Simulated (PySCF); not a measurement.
# C3H5N (propanenitrile): levels of theory compared

Aim: a comparison of 6 runs (B3LYP/def2-SVPD, BLYP/def2-SVPD, M06-2X/def2-SVPD, M06-L/def2-SVPD, PBE0/def2-SVPD, r2SCAN/def2-SVPD) of C3H5N (propanenitrile). The job is set up through a Python script.

The calculation is run with PySCF 2.14.0.

### Step 1. The structure to begin with

C3H5N has 9 atoms, charge 0, and is taken as a singlet. As SMILES, `CCC#N`. One bond was lengthened or shortened from a relaxed shape.

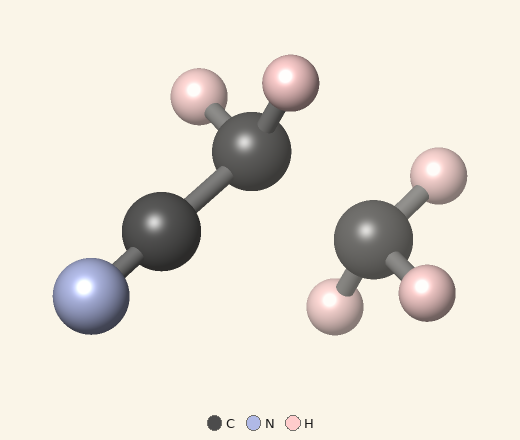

Viewed from a chosen angle; carbon dark grey, nitrogen light blue, hydrogen pink.

### Step 2. The energy at B3LYP/def2-SVPD (run 1)

Contents of calc.py:

```python
from pyscf import gto, dft

molecule = gto.Mole()
molecule.atom = '''
C     -0.449931     0.999881    -0.582800
C     -0.117130    -0.318420     0.526230
C      0.980750    -1.159530     0.075140
N      1.850440    -1.812720    -0.296990
H     -0.721281     0.620701    -1.568630
H     -1.277251     1.602051    -0.204860
H      0.422679     1.644221    -0.695250
H     -0.999220    -0.953050     0.650040
H      0.137320     0.064530     1.518590
'''
molecule.verbose = 3
molecule.max_memory = 1860
molecule.basis = 'def2-svpd'
molecule.build()

mf = dft.RKS(molecule, xc='b3lyp')
mf.conv_tol = 1e-10
mf.grids.level = 5
mf.kernel()
if not mf.converged:
    mf = mf.newton().run(mf.mo_coeff, mf.mo_occ)

energy = mf.e_tot
print('E = %.10f Eh' % energy)
```

Launch:

```bash
$ OMP_NUM_THREADS=1 python calc.py
```

The log of the run:

```text
converged SCF energy = -171.93366568936
E = -171.9336656894 Eh
```

Run time: 25 s. Hardware: 1 thread of Arm Neoverse V2, shared host; peak memory 0.66 GiB.

### Step 3. A single-point energy at BLYP/def2-SVPD (run 2)

Contents of input.py:

```python
from pyscf import gto, dft

molecule = gto.M(
    atom='''
C   -0.449931   0.999881  -0.582800
C   -0.117130  -0.318420   0.526230
C    0.980750  -1.159530   0.075140
N    1.850440  -1.812720  -0.296990
H   -0.721281   0.620701  -1.568630
H   -1.277251   1.602051  -0.204860
H    0.422679   1.644221  -0.695250
H   -0.999220  -0.953050   0.650040
H    0.137320   0.064530   1.518590
''',
    max_memory=1860,
    basis='def2-svpd',
    verbose=3,
    spin=0,
)

mf = dft.RKS(molecule, xc='blyp')
mf.conv_tol = 1e-10
mf.grids.level = 5
mf.kernel()
if not mf.converged:
    mf = mf.newton().run(mf.mo_coeff, mf.mo_occ)

etot = mf.e_tot
print('Final energy', etot)
```

Launch:

```bash
$ OMP_NUM_THREADS=1 python input.py
```

The log of the run:

```text
converged SCF energy = -171.858894806699
Final energy -171.85889480669914
```

Wall time 24 s (1 thread of Arm Neoverse V2, shared host); peak memory 0.66 GiB.

Runs 3 to 5 aren't shown in full; the table further down has their settings and results.

### Step 4. The energy at r2SCAN/def2-SVPD (run 6)

Contents of calc.py:

```python
from pyscf import gto, dft

mol = gto.M(
    atom='''
C     -0.850246     1.889501    -1.101332
C     -0.221344    -0.601727     0.994431
C      1.853349    -2.191194     0.141994
N      3.496825    -3.425544    -0.561230
H     -1.363024     1.172955    -2.964281
H     -2.413655     3.027438    -0.387129
H      0.798748     3.107127    -1.313832
H     -1.888252    -1.801003     1.228398
H      0.259497     0.121944     2.869719
''',
    max_memory=1860,
    charge=0,
    verbose=3,
    spin=0,
    unit='bohr',
    basis='def2-svpd',
)

mf = dft.RKS(mol)
mf.xc = 'r2scan'
mf.grids.level = 5
mf.conv_tol = 1e-10
mf.kernel()
if not mf.converged:
    mf = mf.newton().run(mf.mo_coeff, mf.mo_occ)

e_tot = mf.e_tot
print('E(%s) = %.9f' % ('R2SCAN', e_tot))
```

Launch:

```bash
$ OMP_NUM_THREADS=1 python calc.py
```

The log of the run:

```text
converged SCF energy = -171.817361781682
E(R2SCAN) = -171.817361782
```

Run time: 56 s. Hardware: 1 thread of Arm Neoverse V2, shared host; peak memory 0.72 GiB.

### Step 5. The series

| run | level | energy (Eh) | dipole moment (D) | HOMO energy (eV) | LUMO energy (eV) | wall time |
| --- | --- | --- | --- | --- | --- | --- |
| 1 | B3LYP/def2-SVPD | -171.933666 | 4.18 | -8.98 | -0.09 | 25 s |
| 2 | BLYP/def2-SVPD | -171.858895 | 4.10 | -7.77 | -0.68 | 24 s |
| 3 | M06-2X/def2-SVPD | -171.842491 | 4.17 | -10.48 | 0.67 | 53 s |
| 4 | M06-L/def2-SVPD | -171.901747 | 4.24 | -8.15 | -0.29 | 56 s |
| 5 | PBE0/def2-SVPD | -171.717866 | 4.19 | -9.22 | 0.21 | 23 s |
| 6 | r2SCAN/def2-SVPD | -171.817362 | 4.23 | -8.17 | -0.42 | 56 s |

### Step 6. Outcome

| quantity | value |
| --- | --- |
| run 6: total energy | -171.81736 Eh |
| run 6: dipole moment | 4.23 D |
| run 6: HOMO energy | -8.17 eV |
| run 6: LUMO energy | -0.42 eV |
| run 6: HOMO–LUMO gap | 7.76 eV |

In words: The dipole moment (its size) runs from 4.10 D (BLYP/def2-SVPD) to 4.24 D (M06-L/def2-SVPD). The HOMO–LUMO gap runs from 7.09 eV (BLYP/def2-SVPD) to 11.15 eV (M06-2X/def2-SVPD). Totals of different functionals can't be ranked against each other. All runs together took 4 min, the longest 56 s.
